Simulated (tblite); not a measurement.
**C3H8FSi (SMILES C[CH]C[SiH2]F): GFN1-xTB**

What is the energy change on altering one bond length of C3H8FSi at GFN1-xTB? 

Program for the calculation: tblite 0.8.0.

## (1) The system as given

C3H8FSi: 13 atoms, total charge 0, spin state doublet. As SMILES, `C[CH]C[SiH2]F`. Geometry: relaxed at GFN2-xTB. This is one conformer, not always the lowest.

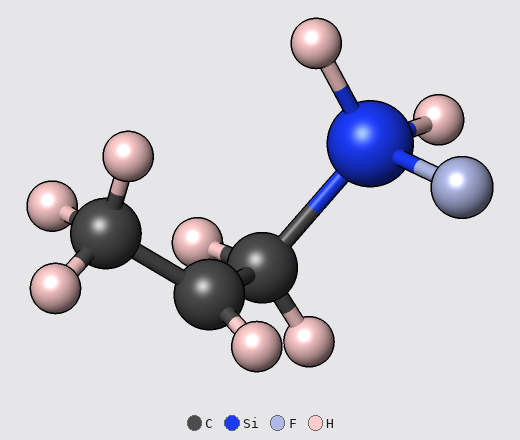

Viewed from a chosen angle; carbon dark grey, silicon blue, fluorine light blue, hydrogen pink.

## (2) Energy and gradient at GFN1-xTB

Contents of script.py:

```python
import json
import numpy as np
from tblite.interface import Calculator

symbols = ["C", "C", "C", "Si", "F", "H", "H", "H", "H", "H", "H", "H", "H"]
numbers = np.array([6, 6, 6, 14, 9, 1, 1, 1, 1, 1, 1, 1, 1])
positions = np.array([  # bohr
    [-2.160410, -2.386327, 1.385623],
    [0.361769, -1.187504, 1.529563],
    [1.753647, -0.433692, -0.745025],
    [0.751450, 2.929227, -1.716741],
    [1.354423, 4.705890, 0.682456],
    [-2.355468, -3.486734, -0.343212],
    [-3.686138, -0.980182, 1.401024],
    [-2.474804, -3.620715, 3.003890],
    [1.004125, -0.500910, 3.333401],
    [3.785103, -0.410826, -0.390833],
    [1.383109, -1.728551, -2.304011],
    [2.250078, 3.995561, -3.760498],
    [-1.966865, 3.104782, -2.075618],
])

xtb = Calculator("GFN1-xTB", numbers, positions, charge=0, uhf=1)
xtb.set("verbosity", 0)
xtb.set("accuracy", 0.1)
xtb.add("spin-polarization", 1.0)
res = xtb.singlepoint()

print(f"Energy: {res.get('energy') * 2625.4996:.8f} kJ/mol")
eps = np.atleast_2d(res.get("orbital-energies")) * 27.211386
occ = np.atleast_2d(res.get("orbital-occupations"))
filled = occ.sum(axis=0) if eps.shape[0] == 1 else occ[0]
homo = np.nonzero(filled > 0.5)[0].max()
print(f"HOMO {eps[0, homo]:.4f} eV")
if homo + 1 < eps.shape[1]:
    print(f"LUMO {eps[0, homo + 1]:.4f} eV, gap {eps[0, homo + 1] - eps[0, homo]:.4f} eV")
mu = res.get("dipole") * 2.541746
print(f"Dipole moment: {np.linalg.norm(mu):.4f} D, components " + " ".join(f"{c:.4f}" for c in mu))
q = res.get("charges")
g = res.get("gradient")
print("atom     charge      dE/dx        dE/dy        dE/dz   (Eh/bohr)")
for i, s in enumerate(symbols):
    print(f"{s:<2}{i + 1:<3} {q[i]:9.4f} {g[i, 0]:12.7f} {g[i, 1]:12.7f} {g[i, 2]:12.7f}")
print(f"gradient norm {np.linalg.norm(g):.6f} Eh/bohr")
out = {k: np.asarray(res.get(k)).tolist() for k in ("energy", "gradient", "charges", "dipole", "orbital-energies", "orbital-occupations")}
out.update(symbols=symbols, positions=(positions * 0.529177210903).tolist())
json.dump(out, open("results.json", "w"))
```

Started as:

```sh
$ python script.py
```

The program printed:

```text
Energy: -46412.55167829 kJ/mol
HOMO -8.9632 eV
LUMO -5.0081 eV, gap 3.9550 eV
Dipole moment: 1.7326 D, components -0.2347 -1.1184 -1.3022
atom     charge      dE/dx        dE/dy        dE/dz   (Eh/bohr)
C 1     -0.0736    0.0068955    0.0011731    0.0004307
C 2     -0.0726    0.0001369    0.0022106   -0.0098758
C 3     -0.1115   -0.0017286   -0.0111985    0.0144546
Si4      0.3896   -0.0011751   -0.0093681   -0.0108584
F 5     -0.2343    0.0029774    0.0062926    0.0100951
H 6      0.0252    0.0006857    0.0015787    0.0014057
H 7      0.0350    0.0005685   -0.0007900    0.0001282
H 8      0.0300   -0.0001735    0.0015578   -0.0011182
H 9      0.0292   -0.0008945   -0.0014818   -0.0046037
H 10     0.0510   -0.0048584    0.0033741   -0.0010270
H 11     0.0378   -0.0018676    0.0060740    0.0020708
H 12    -0.0536    0.0027988    0.0011364   -0.0016703
H 13    -0.0523   -0.0033649   -0.0005590    0.0005683
gradient norm 0.031380 Eh/bohr
```

It took 0.23 s on 1 thread of Intel Xeon at 2.50GHz (Skylake/Cascade Lake), shared host.

## (3) The distorted shape

Contents of input.xyz:

```xyz
13

C     -1.060059    -0.936199     0.305083
C      0.274621    -0.301809     0.381253
C      1.011171     0.097091    -0.822407
Si     0.480831     1.876671    -1.336617
F      0.799911     2.816841    -0.067017
H     -1.163279    -1.518509    -0.609777
H     -1.867439    -0.192099     0.313233
H     -1.309610    -1.916000     1.589590
H      0.614541     0.061521     1.335803
H      2.086171     0.109191    -0.634977
H      0.815091    -0.588119    -1.647387
H      1.273871     2.440951    -2.418127
H     -0.957639     1.969571    -1.526527
```

Contents of script.py:

```python
# GFN1-xTB energy and gradient
import json
import numpy as np
from tblite.interface import Calculator
from tblite.interface import symbols_to_numbers

symbols = list(map(str, np.loadtxt("input.xyz", skiprows=2, usecols=0, dtype=str, ndmin=1)))
numbers = np.array(symbols_to_numbers(symbols))
positions = np.loadtxt("input.xyz", skiprows=2, usecols=(1, 2, 3), ndmin=2) / 0.5291772

calculator = Calculator("GFN1-xTB", numbers, positions, charge=0, uhf=1)
calculator.set("verbosity", 0)
calculator.set("accuracy", 0.1)
calculator.add("spin-polarization", 1.0)
sp = calculator.singlepoint()

print(f"Energy: {sp.get('energy') * 27.211386:.8f} eV")
eps = np.atleast_2d(sp.get("orbital-energies")) * 27.211386
occ = np.atleast_2d(sp.get("orbital-occupations"))
filled = occ.sum(axis=0) if eps.shape[0] == 1 else occ[0]
homo = np.nonzero(filled > 0.5)[0].max()
print(f"HOMO {eps[0, homo]:.4f} eV")
if homo + 1 < eps.shape[1]:
    print(f"LUMO {eps[0, homo + 1]:.4f} eV, gap {eps[0, homo + 1] - eps[0, homo]:.4f} eV")
mu = sp.get("dipole") * 2.541746
print(f"dipole: {np.linalg.norm(mu):.4f} D, components " + " ".join(f"{c:.4f}" for c in mu))
q = sp.get("charges")
g = sp.get("gradient")
print("atom     charge      dE/dx        dE/dy        dE/dz   (Eh/bohr)")
for i, s in enumerate(symbols):
    print(f"{s:<2}{i + 1:<3} {q[i]:9.4f} {g[i, 0]:12.7f} {g[i, 1]:12.7f} {g[i, 2]:12.7f}")
print(f"gradient norm {np.linalg.norm(g):.6f} Eh/bohr")
out = {k: np.asarray(sp.get(k)).tolist() for k in ("energy", "gradient", "charges", "dipole", "orbital-energies", "orbital-occupations")}
out.update(symbols=symbols, positions=(positions * 0.529177210903).tolist())
json.dump(out, open("results.json", "w"))
```

Started as:

```sh
$ python script.py
```

The program printed:

```text
Energy: -479.10326513 eV
HOMO -9.1221 eV
LUMO -6.0176 eV, gap 3.1045 eV
dipole: 1.9315 D, components 0.0958 -0.6390 -1.8202
atom     charge      dE/dx        dE/dy        dE/dz   (Eh/bohr)
C 1     -0.0417    0.0038443    0.0314337   -0.0480729
C 2     -0.0633    0.0145802    0.0086701   -0.0148790
C 3     -0.1104   -0.0021790   -0.0074043    0.0139879
Si4      0.3953   -0.0008246   -0.0100417   -0.0111466
F 5     -0.2329    0.0029810    0.0065413    0.0103364
H 6      0.0232    0.0014868    0.0058204   -0.0036474
H 7      0.0343    0.0003931    0.0075021   -0.0101663
H 8     -0.0267   -0.0120230   -0.0503038    0.0675332
H 9      0.0313   -0.0008085   -0.0028053   -0.0041327
H 10     0.0533   -0.0049838    0.0034601   -0.0010378
H 11     0.0405   -0.0017639    0.0059480    0.0025100
H 12    -0.0519    0.0025731    0.0014906   -0.0017855
H 13    -0.0508   -0.0032758   -0.0003111    0.0005006
gradient norm 0.109722 Eh/bohr
```

It took 0.37 s on 1 thread of Intel Xeon at 2.50GHz (Skylake/Cascade Lake), shared host.

## (4) Summary of results

Level: GFN1-xTB.

| quantity | value |
| --- | --- |
| first shape: total energy | -17.67761 Eh |
| first shape: dipole moment | 1.73 D |
| first shape: HOMO energy (α spin) | -8.96 eV |
| first shape: LUMO energy (α spin) | -5.01 eV |
| first shape: largest force on an atom | 0.944 eV/Å |
| distorted shape: total energy | -17.60672 Eh |
| distorted shape: dipole moment | 1.93 D |
| distorted shape: HOMO energy (α spin) | -9.12 eV |
| distorted shape: LUMO energy (α spin) | -6.02 eV |
| distorted shape: largest force on an atom | 4.374 eV/Å |
| energy change with the C1–H8 bond stretched from 1.090 to 1.635 Å | 1.929 eV |

In words: With the C1–H8 bond stretched from 1.090 to 1.635 Å the energy rises by 1.93 eV (44 kcal/mol). The first shape isn't relaxed at this level, so the change isn't measured from a minimum. The largest force (first shape) is 0.94 eV/Å: the shape isn't a stationary point for this species at this level.
